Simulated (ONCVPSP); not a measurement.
# An ONCV potential for molybdenum, from input to tests

Task: generate the file, and judge it by its errors in other configurations, its logarithmic derivatives, its ghosts and its cutoff.

Program: ONCVPSP 4.0.1.1 (patched build). Reference atom: LDA (Perdew-Wang 92), scalar-relativistic, spherical and spin-unpolarised. All values are calculated.

### 1 The atom and the settings

The settings as typed:

| Item | Value |
| --- | --- |
| element | molybdenum (Mo, Z = 42) |
| type | optimised norm-conserving Vanderbilt (ONCV) |
| frozen core | [Kr] |
| valence charge | 6 |
| reference configuration | 4d5 5s0.75 5p0.25 |
| partial waves | 5s: rc 2.60 bohr, ncon 4, nbas 7, qcut 2.4 1/bohr, 3 projectors, debl 0.6 Ha; 5p: rc 3.85 bohr, ncon 4, nbas 8, qcut 1.9 1/bohr, 3 projectors, debl 1.4 Ha; 4d: rc 2.55 bohr, ncon 4, nbas 8, qcut 7.5 1/bohr, 2 projectors, debl 2.5 Ha |
| local potential | polynomial inside 2.55 bohr (lpopt 5, dvloc0 4 Ha) |
| core correction | Teter function, fcfact 5.25, rcfact 1.7 |

An earlier all-electron run gives the scale for the radii.

All-electron outer shells of the reference configuration (LDA (PZ), scalar-relativistic, ld1.x):

| shell | level (eV) | outermost node (bohr) | outermost maximum (bohr) |
| --- | --- | --- | --- |
| 4s | -64.78 | 0.51 | 0.99 |
| 4p | -38.95 | 0.52 | 1.06 |
| 5s | -4.58 | 1.34 | 2.89 |
| 4d | -4.27 | 0.53 | 1.38 |
| 5p | -1.38 | 1.54 | 4.00 |

### 2 Generation

Contents of Mo.dat:

```
# ATOM AND REFERENCE CONFIGURATION
# atsym  z   nc   nv     iexc    psfile
  Mo 42.00    8    3  -001012      upf
#
#   n    l    f
    1    0    2.00
    2    0    2.00
    2    1    6.00
    3    0    2.00
    3    1    6.00
    3    2   10.00
    4    0    2.00
    4    1    6.00
    4    2    5.00
    5    0    0.75
    5    1    0.25
#
# PSEUDOPOTENTIAL AND OPTIMIZATION
# lmax
    2
#
#   l,   rc,      ep,       ncon, nbas, qcut
    0    2.60    0.00    4    7    2.40
    1    3.85    0.00    4    8    1.90
    2    2.55    0.00    4    8    7.50
#
# LOCAL POTENTIAL
# lloc, lpopt,  rc(5),   dvloc0
    4    5    2.55    4.00
#
# VANDERBILT-KLEINMAN-BYLANDER PROJECTORs
# l, nproj, debl
    0    3    0.60
    1    3    1.40
    2    2    2.50
#
# MODEL CORE CHARGE
# icmod, fcfact, rcfact
    3    5.25    1.70
#
# LOG DERIVATIVE ANALYSIS
# epsh1, epsh2, depsh
   -2.00    5.00    0.02
#
# OUTPUT GRID
# rlmax, drl
    6.00    0.01
#
# TEST CONFIGURATIONS
# ncnf
    4
# nvcnf
#   n    l    f
    3
    4    2    5.00
    5    0    1.00
    5    1    0.00
#
    3
    4    2    5.00
    5    0    0.00
    5    1    0.00
#
    3
    4    2    4.00
    5    0    0.00
    5    1    0.00
#
    3
    4    2    4.00
    5    0    1.00
    5    1    0.00
#
```

On the command line:

```sh
$ oncvpsp.x < Mo.dat > Mo.out
```

The output, Mo.out (without the consistency checks and plot data):

```text
ONCVPSP  (Optimized Norm-Conservinng Vanderbilt PSeudopotential)
scalar-relativistic version 4.0.1.1, modified

#   n    l    f        energy (Ha)
    1    0    2.00    -7.2747246E+02
    2    0    2.00    -1.0278042E+02
    2    1    6.00    -9.1954662E+01
    3    0    2.00    -1.7484118E+01
    3    1    6.00    -1.3936755E+01
    3    2   10.00    -8.1455676E+00
    4    0    2.00    -2.3806566E+00
    4    1    6.00    -1.4313389E+00
    4    2    5.00    -1.5686164E-01
    5    0    0.75    -1.6795897E-01
    5    1    0.25    -5.0666757E-02

Reference configufation results
  iterations    27
  all-electron total energy (Ha)   -4.04439013D+03

Begin loop to  construct optimized pseudo wave functions
and semi-local pseudopoentials for all angular momenta

   Wellstate for l =  0  n =  6
     eigenvalue =   0.4320
     asymptotic potential =   0.9320
     half-point radius =  5.7776

   Wellstate for l =  0  n =  7
     eigenvalue =   1.0320
     asymptotic potential =   1.5320
     half-point radius =  6.2232

Calculating optimized projector #   1

 for l=   0

    Fraction of norm inside rc  0.250039
    Optimizing pswf for qcut=   2.40 a_B^-1,  ecut=   2.89 Ha
    Residual kinetic energy error=  5.87D-04 Ha

    Energy error per electron        Cutoff
         Ha          eV             Ha
         0.01000     0.27211        1.59
         0.00100     0.02721        2.65
         0.00010     0.00272        5.56
         0.00001     0.00027       11.54

Calculating optimized projector #   2

 for l=   0

    Fraction of norm inside rc  0.215803
    Optimizing pswf for qcut=   2.40 a_B^-1,  ecut=   2.89 Ha
    Residual kinetic energy error=  3.37D-03 Ha

    Energy error per electron        Cutoff
         Ha          eV             Ha
         0.01000     0.27211        2.37
         0.00100     0.02721       11.04
         0.00010     0.00272       23.51
         0.00001     0.00027       27.32

Calculating optimized projector #   3

 for l=   0

    Fraction of norm inside rc  0.140282
    Optimizing pswf for qcut=   2.40 a_B^-1,  ecut=   2.89 Ha
    Residual kinetic energy error=  8.39D-03 Ha

    Energy error per electron        Cutoff
         Ha          eV             Ha
         0.01000     0.27211        2.82
         0.00100     0.02721       10.30
         0.00010     0.00272       30.23
         0.00001     0.00027       36.82

   Wellstate for l =  1  n =  8
     eigenvalue =   1.3493
     asymptotic potential =   1.8493
     half-point radius =  7.7573

   Wellstate for l =  1  n =  9
     eigenvalue =   2.7493
     asymptotic potential =   3.2493
     half-point radius =  6.6220

Calculating optimized projector #   1

 for l=   1

    Fraction of norm inside rc  0.300600
    Optimizing pswf for qcut=   1.90 a_B^-1,  ecut=   1.81 Ha
    Residual kinetic energy error=  2.23D-04 Ha

    Energy error per electron        Cutoff
         Ha          eV             Ha
         0.01000     0.27211        0.36
         0.00100     0.02721        0.88
         0.00010     0.00272        3.36
         0.00001     0.00027       12.49

Calculating optimized projector #   2

 for l=   1

    Fraction of norm inside rc  0.201928
    Optimizing pswf for qcut=   1.90 a_B^-1,  ecut=   1.81 Ha
    Residual kinetic energy error=  3.42D-02 Ha

    Energy error per electron        Cutoff
         Ha          eV             Ha
         0.01000     0.27211        2.69
         0.00100     0.02721       10.00
         0.00010     0.00272       17.23
         0.00001     0.00027       20.11

Calculating optimized projector #   3

 for l=   1

    Fraction of norm inside rc  0.185803
    Optimizing pswf for qcut=   1.90 a_B^-1,  ecut=   1.81 Ha
    Residual kinetic energy error=  8.90D-01 Ha

    Energy error per electron        Cutoff
         Ha          eV             Ha
         0.01000     0.27211        5.25
         0.00100     0.02721        7.83
         0.00010     0.00272       18.28
         0.00001     0.00027       25.14

   Wellstate for l =  2  n =  7
     eigenvalue =   2.3431
     asymptotic potential =   2.8431
     half-point radius =  4.9936

Calculating optimized projector #   1

 for l=   2

    Fraction of norm inside rc  0.772766
    Optimizing pswf for qcut=   7.50 a_B^-1,  ecut=  28.15 Ha
    Residual kinetic energy error=  1.70D-09 Ha

    Energy error per electron        Cutoff
         Ha          eV             Ha
         0.01000     0.27211       11.97
         0.00100     0.02721       15.54
         0.00010     0.00272       18.63
         0.00001     0.00027       21.16

Calculating optimized projector #   2

 for l=   2

    Fraction of norm inside rc  0.188571
    Optimizing pswf for qcut=   7.50 a_B^-1,  ecut=  28.15 Ha
    Residual kinetic energy error=  2.72D-08 Ha

    Energy error per electron        Cutoff
         Ha          eV             Ha
         0.01000     0.27211       13.63
         0.00100     0.02721       17.65
         0.00010     0.00272       20.90
         0.00001     0.00027       23.36

Construct Vanderbilt / Kleinmman-Bylander projectors

B matrix Hermiticity error, ll=   0
   1   2    2.1332E-05
   1   3   -4.1413E-05
   2   3    2.3248E-05

  Orthonormal projector coefficients -1.7558E+01  1.5563E+00 -6.0920E-01

B matrix Hermiticity error, ll=   1
   1   2    2.1719E-05
   1   3   -2.8203E-05
   2   3    5.4526E-05

  Orthonormal projector coefficients  1.6047E+00 -7.9824E-01  7.4252E-01

B matrix Hermiticity error, ll=   2
   1   2    1.2126E-04

  Orthonormal projector coefficients -6.3120E+00 -2.3052E+00

Model core correction analysis
  based on d2Exc/dn_idn_j

d2excae - all-electron derivatives

   -1.710793D-02   -1.117013D-02   -5.941011D-03
   -1.116632D-02   -2.526510D-02   -2.150931D-02
   -5.932369D-03   -2.145275D-02   -3.292887D-02

d2excps - pseudofunction derivatives with no core correction

   -3.244801D-02   -1.376423D-02   -6.838454D-03
   -1.376064D-02   -2.666283D-02   -2.196831D-02
   -6.830019D-03   -2.191204D-02   -3.304974D-02

rms 2nd derivative error    5.299676E-03

rmatch, rhocmatch    1.7398    0.8683

Teter function model core charge with specified parameters

d2excps - pseudofunction derivatives with core correction

   -1.708266D-02   -8.608853D-03   -4.986787D-03
   -8.606466D-03   -2.053287D-02   -1.926488D-02
   -4.978372D-03   -1.920693D-02   -3.169800D-02

rms 2nd derivative error    2.331535E-03

Pseudoatom total energy   -7.969727

Diagnostic tests using Vanderbilt-Kleinman-Bylander pseudopotentials
  1 or more projectors used as specified by nproj input data

   l    rcore       rmatch      e in        delta e   norm test  slope test

   0   2.6131785   2.6925202  -0.1679590  -0.0000002   1.0000157   1.0000078
   0   2.6131785   2.6925202   0.4320410   0.0000014   1.0000912   1.0000912
   0   2.6131785   2.6925202   1.0320410   0.0000003   1.0001308   1.0001308

   1   3.8551193   3.9721691  -0.0506668  -0.0000000   1.0000060   0.9999795
   1   3.8551193   3.9721691   1.3493332   0.0000091   1.0000881   1.0000881
   1   3.8551193   3.9721691   2.7493333   0.0000095   1.0001171   1.0001171

   2   2.5513918   2.6288576  -0.1568616  -0.0000004   1.0000605   1.0000645
   2   2.5513918   2.6288576   2.3431384   0.0000125   1.0000599   1.0000599

 Testing for bound ghosts
   n   l    E NL Schr. Eq   E Basis Diag.   E Cutoff

       0                       -2.048013     38.08  WARNING - GHOST(-)
   1   0       -0.167959       -0.163434     38.08

   2   1       -0.050667       -0.048199     26.47

   3   2       -0.156862       -0.156325     52.97

 Testing for highly-localized positive-energy ghosts
       l    <radius>/rc     E Basis Diag.   E Cutoff

       0        0.956344        8.104023     38.08  WARNING - GHOST(+)

       0        0.284688       16.246401     38.08  WARNING - GHOST(+)

Test configuration 0

   n   l     f        eae           eps        diff
   1   0  2.0000 -727.47246255
   2   0  2.0000 -102.78042179
   2   1  6.0000  -91.95466168
   3   0  2.0000  -17.48411842
   3   1  6.0000  -13.93675496
   3   2 10.0000   -8.14556764
   4   0  2.0000   -2.38065659
   4   1  6.0000   -1.43133893
   4   2  5.0000   -0.15686164   -0.15686204   -4.02D-07
   5   0  0.7500   -0.16795897   -0.16795914   -1.77D-07
   5   1  0.2500   -0.05066676   -0.05066676   -4.36D-09

    Total energies and differences
      AE_ref= -4.04439013D+03  AE_tst= -4.04439013D+03  dif=  0.00D+00
      PS_ref= -7.96972660D+00  PS_tst= -7.96972660D+00  dif= -1.15D-11
      PSP excitation error=  1.15D-11

Test configuration 1

   n   l     f        eae           eps        diff
   1   0  2.0000 -727.45945105
   2   0  2.0000 -102.76783304
   2   1  6.0000  -91.94205732
   3   0  2.0000  -17.47134622
   3   1  6.0000  -13.92398728
   3   2 10.0000   -8.13283902
   4   0  2.0000   -2.36756320
   4   1  6.0000   -1.41815083
   4   2  5.0000   -0.14452442   -0.14430577    2.19D-04
   5   0  1.0000   -0.15883059   -0.15839025    4.40D-04

    Total energies and differences
      AE_ref= -4.04439013D+03  AE_tst= -4.04441928D+03  dif= -2.92D-02
      PS_ref= -7.96972660D+00  PS_tst= -7.99884934D+00  dif= -2.91D-02
      PSP excitation error= -3.09D-05

Test configuration 2

   n   l     f        eae           eps        diff
   1   0  2.0000 -727.71109662
   2   0  2.0000 -103.01559804
   2   1  6.0000  -92.19009425
   3   0  2.0000  -17.72022249
   3   1  6.0000  -14.17284827
   3   2 10.0000   -8.38138147
   4   0  2.0000   -2.61900844
   4   1  6.0000   -1.67066801
   4   2  5.0000   -0.39170803   -0.39510432   -3.40D-03

    Total energies and differences
      AE_ref= -4.04439013D+03  AE_tst= -4.04415550D+03  dif=  2.35D-01
      PS_ref= -7.96972660D+00  PS_tst= -7.73283225D+00  dif=  2.37D-01
      PSP excitation error= -2.26D-03

Test configuration 3

psatom: WARNING lschvkbb convergence error n,l,iter=   2   1   5
ea(ii),et,emin,emax -6.012532E-02 -6.613785E-02 -6.613785E-02 -6.613785E-02
run_config: WARNING for fully non-local PS atom, stg. 1
 WARNING no output for configuration 4

Test configuration 4

   n   l     f        eae           eps        diff
   1   0  2.0000 -727.83303751
   2   0  2.0000 -103.14598511
   2   1  6.0000  -92.31982757
   3   0  2.0000  -17.84792803
   3   1  6.0000  -14.30056807
   3   2 10.0000   -8.50981887
   4   0  2.0000   -2.73671250
   4   1  6.0000   -1.78258532
   4   2  4.0000   -0.47675862   -0.48308249   -6.32D-03
   5   0  1.0000   -0.41461176   -0.41691832   -2.31D-03

    Total energies and differences
      AE_ref= -4.04439013D+03  AE_tst= -4.04411572D+03  dif=  2.74D-01
      PS_ref= -7.96972660D+00  PS_tst= -7.69287088D+00  dif=  2.77D-01
      PSP excitation error= -2.45D-03
```

It took 4.7 s on 1 thread of AMD EPYC 9R45, shared host.

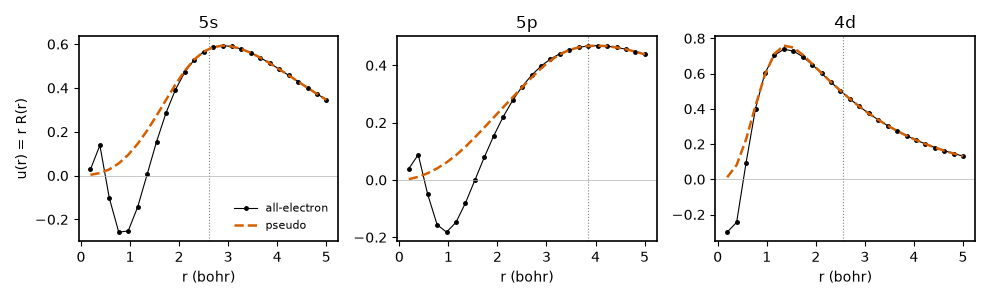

All-electron and pseudo partial waves (5s, 5p, 4d), with the matching radii dotted. The curves join 26 sampled radii, too few to resolve the innermost nodes.

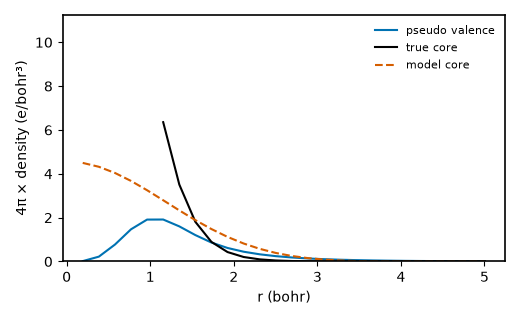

Valence density, true core and model core. The true core is left out near the nucleus, where the program caps it.

### 3 Transferability, from the output's test configurations

1 test gave no usable energy difference (4d4 5s0 5p0).

The tests as a table, with energies relative to 4d5 5s0.75 5p0.25.

```tsv
valence configuration	charge	ΔE all-electron (eV)	error AE − PS (meV)
4d5 5s1 5p0	0	-0.793	-0.8
4d5 5s0 5p0	+1	6.385	-61
4d4 5s1 5p0	+1	7.467	-67
```

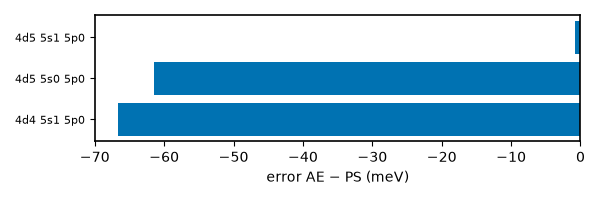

Error of the potential in each test configuration.

### 4 Scattering by logarithmic derivatives

Taken from the files of the generation run. The phase is arctan(r·R′/R) of the radial function R, unwrapped, with energies in Ha. A pole is an energy at which the radial function vanishes at the test radius. The pseudo phase is shifted by a multiple of π to meet the all-electron one at the reference energy. Levels narrower than the energy grid can be missing from the poles. The last column is the largest difference on the grid between −0.5 and +0.5 Ha.

```tsv
channel	radius (bohr)	reference (Ha)	poles AE	poles PS	window around the reference with phases within 0.05 rad (Ha)	largest difference near zero (rad)
s	2.64	-0.17	1.25	1.25	-2.0 to 3.0	0.000
p	3.90	-0.05	-1.42, 0.42, 2.27	0.42, 2.27, 4.79	-1.4 to 3.4	0.001
d	2.58	-0.16	0.12, 3.16	0.12, 3.19	below 1.0	0.008
```

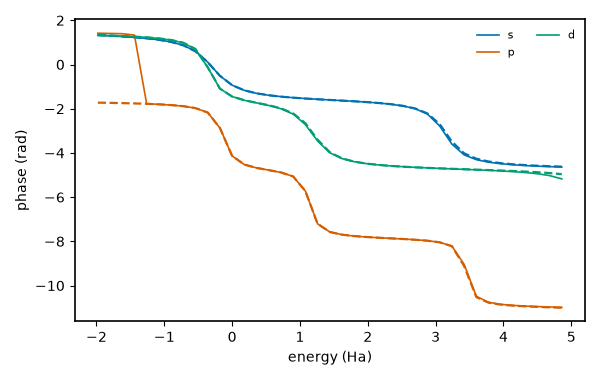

Phases by channel: all-electron solid, pseudo dashed.

### 5 Convergence and ghost test

From the same output: the cutoffs (Ha) at which the residual kinetic energy of the hardest occupied pseudo-wave falls to 1 and 0.1 mHa per electron are 16 Ha and 19 Ha.

The program's own ghost test: GHOST(-) flagged for s at -55.7 eV; GHOST(+) flagged for s at 220.5 eV, s at 442.1 eV.

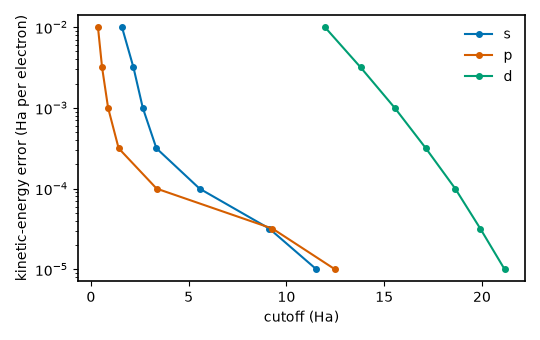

Convergence profile of the first projector's wave in each channel.

### 6 What came out

| quantity | value |
| --- | --- |
| cutoffs for 1 and 0.1 mHa per electron, occupied waves | 16 Ha and 19 Ha |
| bound ghosts | s at -55.73 eV |
| GHOST(+) flags | s at 221 eV, s at 442 eV |
| largest test error (AE − PS) | -67 meV, for 4d4 5s1 5p0 (1 test unsolved) |
| largest phase difference near zero energy, channels read | 0.008 rad |
| rms error of d²Exc/dn², without and with the model core | 5.30 and 2.33 mHa |

**Reading.** It has a bound ghost (s), a state that the atom doesn't have, and that rules the file out. The worst unpolarised test, 4d4 5s1 5p0, is off by 67 meV on 7.5 eV; by total energies transferability rates as fair where solved. Of the tests 1 gave no usable energy difference, which is a warning in itself. It counts as soft on the atom at that tolerance, with 16 Ha needed at the looser tolerance. At the looser tolerance the 4d wave is the slowest; 5s needs 3 Ha. Near zero energy the phases of the channels with partial waves agree within 0.008 rad. The program also flags highly localised states, GHOST(+) (s). All of this concerns the isolated atom, not yet a solid.
